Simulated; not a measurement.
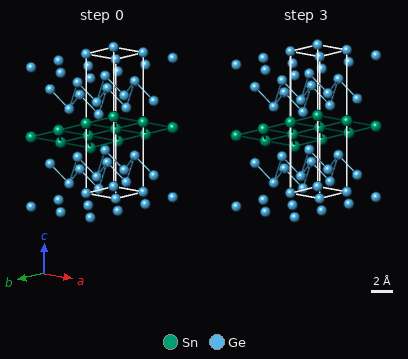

The structure of a crystal of SnGe₅ (a generated structure, set up in P-3m1) (coarse preliminary run) before (left) and after (right) a relaxation, at one scale.

The picture is a ball-and-stick view of the cell of the calculation, repeated 2 × 3 × 1 with one cell outlined, seen from a free direction.

All numbers below come from DFT PBE, scalar-relativistic, plane waves, PAW.

Input file:
```yaml
crystal:
  lattice:
    - [3.2058490796, 0.0, 0.0]
    - [-1.6029245398, 2.7763467436, 0.0]
    - [0.0, 0.0, 14.5649436476]
  atoms:
    - { symbol: Sn, position: [0.0, 0.0, 0.5] }
    - { symbol: Ge, position: [0.6666666667, 0.3333333333, 0.6947153528] }
    - { symbol: Ge, position: [0.3333333333, 0.6666666667, 0.3052846472] }
    - { symbol: Ge, position: [0.6666666667, 0.3333333333, 0.1602259504] }
    - { symbol: Ge, position: [0.0, 0.0, 0.0] }
    - { symbol: Ge, position: [0.3333333333, 0.6666666667, 0.8397740496] }
basis:
  ecutwfc: 420
kpoints:
  mp_grid: { grid: [6, 6, 2] }
hamiltonian:
  xc: pbe
scf:
  occupations: { method: gaussian, width: 0.1 }
  lower_state_search: "off"
output:
  forces: true
  stress: true
  eigenvalues: true
relax:
  adjacent_minimum: "off"
  f_tol: 0.04
  max_steps: 70
  cell: { stress_tol: 0.4 }
```

Command:
```bash
dft run input.yaml --threads 1 --pin off --max-ram 2560MiB --backend cpu --events-out ev --progress --plain --runs-dir out
```

Summarise the run.

The largest moves relative to the cell, 0.036 Å, are those of Ge2 and Ge3. Ge2 goes along +c. Sn stays in place. Cell: a = b 3.206 → 3.162 Å (−1.4 %), c 14.565 → 14.820 Å (+1.7 %). Volume −1.0 %. Some distances before and after: Sn1–Sn1 3.206 → 3.162 Å, Ge2–Ge6 2.809 → 2.792 Å. The space group stays P-3m1 (No. 164). The energy falls by 2.4 meV per atom in 2 accepted moves (3 points after the start). The largest force component goes from 0.093 to 0.02 eV/Å. The pressure goes from −0.60 to 0.11 GPa. The SCF was repeated once at an unchanged geometry on a basis and grid sized afresh for the cell, which shifted the energy by less than 0.05 meV per atom at most.

Cost: the PBE cell relaxation behind this (6 atoms in its input) took 12 s (wall time) on one thread of Intel Xeon 6975P-C (Granite Rapids), with a peak memory of 0.49 GiB. The host was shared, so the time is rough. The program was a development build.
